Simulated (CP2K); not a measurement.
# GeSiH6 (SMILES [SiH3][GeH3]) at GFN1-xTB

Aim: the vertical singlet–triplet gap of GeSiH6 at GFN1-xTB, from 2 runs. 

The calculation is run with CP2K 2026.2.

3 further runs of the same task are left out: 3 set aside as unsound or not needed.

### 1 The structure to begin with

GeSiH6: 8 atoms, total charge 0, spin state singlet. SMILES: `[SiH3][GeH3]`. Geometry: relaxed at PBE0-D4/def2-TZVP.

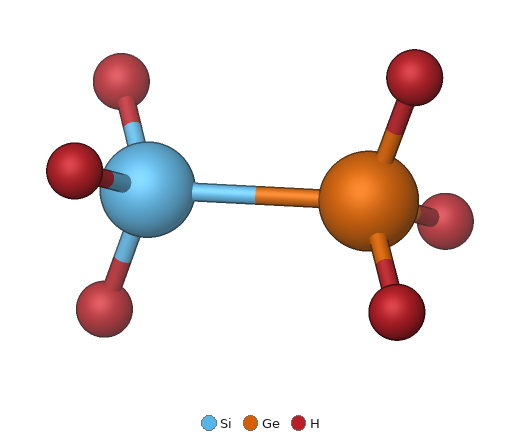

Viewed from a chosen angle; silicon blue, germanium orange, hydrogen red.

### 2 The energy at GFN1-xTB

File calc.inp:

```
&GLOBAL
    PROJECT_NAME calc
    RUN_TYPE ENERGY
    PRINT_LEVEL MEDIUM
&END
&FORCE_EVAL
    METHOD QUICKSTEP
    &DFT
        # Quickstep
        &QS
            METHOD XTB
            EPS_DEFAULT 1.0E-10
            &XTB
                GFN_TYPE 1
                CHECK_ATOMIC_CHARGES F
            &END
        &END
        # isolated system
        &POISSON
            PERIODIC NONE
            POISSON_SOLVER ANALYTIC
        &END
        # self-consistent field
        &SCF
            SCF_GUESS ATOMIC
            EPS_SCF 1.0E-06
            MAX_SCF 30
            &OT
                MINIMIZER CG
                PRECONDITIONER FULL_ALL
            &END
            &OUTER_SCF
                EPS_SCF 1.0E-06
                MAX_SCF 8
            &END
        &END
        &PRINT
            &MOMENTS
                PERIODIC F
                REFERENCE COM
                MAX_MOMENT 1
            &END
            &MO_CUBES
                NLUMO 3
                NHOMO -1
                WRITE_CUBE F
            &END
            &HIRSHFELD OFF
            &END
        &END
    &END
    # structure
    &SUBSYS
        # vacuum box
        &CELL
            ABC 13.8 13.1 14
            PERIODIC NONE
        &END
        &COORD
            Si     6.353600     6.957350     5.986750
            Ge     7.400000     6.177050     7.974350
            H      4.975400     7.428050     6.286050
            H      6.279500     5.862450     4.983650
            H      7.131100     8.085350     5.409550
            H      7.489400     7.304450     9.016350
            H      8.824600     5.680350     7.676050
            H      6.601000     5.014650     8.587050
        &END
    &END
&END
```

Run with:

```console
$ OMP_NUM_THREADS=1 cp2k.psmp calc.inp > calc.out
```

What it wrote:

```text
CP2K| version string:                                       CP2K version 2026.2
[...]
 GLOBAL| Method name                                                        CP2K
[...]
 GLOBAL| Run type                                                         ENERGY
[...]
                             - Atoms:                                          8
[...]
                             - Spherical basis functions:                     30
[...]
 Number of electrons:                                                         14
[...]
     1 OT CG       0.15E+00    0.0     0.17104639        -6.6237195463 -6.62E+00
[...]
    16 OT CG       0.13E+00    0.0     0.00000068        -6.7425234498 -4.43E-11
  *** SCF run converged in    16 steps ***
[...]
 TB_DIPOLE| Moment [Debye]         -0.64683531       0.48188305      -1.22839110
 TB_DIPOLE| Derivative [a.u.]       0.00000000       0.00000000       0.00000000
[...]
 ENERGY| Total FORCE_EVAL ( QS ) energy [hartree]             -6.742523449762039
[...]
```

Wall time 0.5 s (1 thread of Arm Neoverse V1, shared host).

### 3 The triplet

File molecule.inp:

```
&GLOBAL
  PROJECT_NAME molecule
  RUN_TYPE ENERGY
  PRINT_LEVEL MEDIUM
&END GLOBAL

&FORCE_EVAL
  METHOD Quickstep
  &DFT
    MULTIPLICITY 3
    UKS T
    &QS
      METHOD XTB
      EPS_DEFAULT 1.0E-10
      &XTB
        GFN_TYPE 1
        CHECK_ATOMIC_CHARGES F
      &END XTB
    &END QS
    &POISSON
      PERIODIC NONE
      POISSON_SOLVER ANALYTIC
    &END POISSON
    &SCF
      SCF_GUESS ATOMIC
      EPS_SCF 1.0E-06
      MAX_SCF 30
      &OT
        MINIMIZER CG
        PRECONDITIONER FULL_ALL
      &END OT
      &OUTER_SCF
        EPS_SCF 1.0E-06
        MAX_SCF 8
      &END OUTER_SCF
    &END SCF
    &PRINT
      &MOMENTS
        PERIODIC F
        REFERENCE COM
        MAX_MOMENT 1
      &END MOMENTS
      &MO_CUBES
        NLUMO 3
        NHOMO -1
        WRITE_CUBE F
      &END MO_CUBES
      &HIRSHFELD OFF
      &END HIRSHFELD
    &END PRINT
  &END DFT
  &SUBSYS
    &CELL
      ABC 13.8 13.1 14
      PERIODIC NONE
    &END CELL
    &COORD
      Si     6.353600     6.957350     5.986750
      Ge     7.400000     6.177050     7.974350
      H      4.975400     7.428050     6.286050
      H      6.279500     5.862450     4.983650
      H      7.131100     8.085350     5.409550
      H      7.489400     7.304450     9.016350
      H      8.824600     5.680350     7.676050
      H      6.601000     5.014650     8.587050
    &END COORD
  &END SUBSYS
&END FORCE_EVAL
```

Run with:

```console
$ OMP_NUM_THREADS=1 cp2k.psmp -i molecule.inp > molecule.out 2>&1
```

What it wrote:

```text
CP2K| version string:                                       CP2K version 2026.2
[...]
 GLOBAL| Method name                                                        CP2K
[...]
 GLOBAL| Run type                                                         ENERGY
[...]
                             - Atoms:                                          8
[...]
                             - Spherical basis functions:                     30
[...]
 Number of electrons:                                                          8
[...]
     1 OT CG       0.15E+00    0.0     0.10319793        -6.4544640324 -6.45E+00
[...]
    21 OT CG       0.22E+00    0.0     0.00000040        -6.5651578538 -6.49E-11
  *** SCF run converged in    21 steps ***
[...]
 TB_DIPOLE| Moment [Debye]         -0.22916808       0.13883674      -0.37520942
 TB_DIPOLE| Derivative [a.u.]       0.00000000       0.00000000       0.00000000
[...]
 ENERGY| Total FORCE_EVAL ( QS ) energy [hartree]             -6.565157853814021
[...]
```

Wall time 1.9 s (1 thread of Arm Neoverse V1, shared host).

### 4 Summary of results

Level: GFN1-xTB.

| quantity | value |
| --- | --- |
| singlet: total energy | -6.74252 Eh |
| singlet: dipole moment (from atomic charges alone) | 1.47 D |
| singlet: HOMO energy | -11.81 eV |
| singlet: dispersion energy | -5.26 kJ/mol |
| triplet: total energy | -6.56516 Eh |
| triplet: dipole moment (from atomic charges alone) | 0.46 D |
| triplet: HOMO energy (highest over α and β) | -6.07 eV |
| triplet: dispersion energy | -5.26 kJ/mol |
| vertical energy of the triplet above the singlet | 4.826 eV |

**Reading.** The method runs without spin polarisation, so open shells lack the exchange term that lowers high spin: such gaps come out too high and can have the wrong sign. At this shape the triplet lies 4.83 eV (111 kcal/mol) above the singlet. The dipole (singlet) comes from point charges on the atoms alone, without atomic dipoles, so it is partial. The dipole (triplet) comes from point charges on the atoms alone, without atomic dipoles, so it is partial.
